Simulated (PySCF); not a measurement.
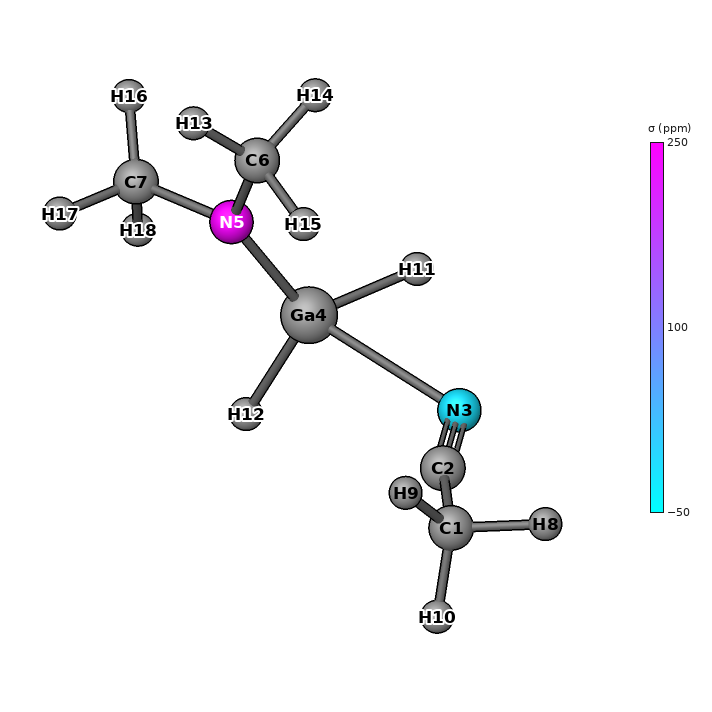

Atoms are coloured by their isotropic NMR shieldings (N only, the others grey). Geometry: a frame of a GFN2-xTB molecular-dynamics simulation, not a minimum. Properties computed with GIAO PBE0/pcSseg-1 NMR shielding, non-relativistic, gas phase (PySCF 2.14.0).

Give the isotropic NMR shieldings of the N atoms atom by atom.

| atom | σ (ppm) |
| --- | --- |
| N3 | −17.0 |
| N5 | 240.9 |

The PBE0/pcSseg-1 NMR shielding run behind this (18 atoms in its input) took 82 s of wall time on one thread (processor not recorded).
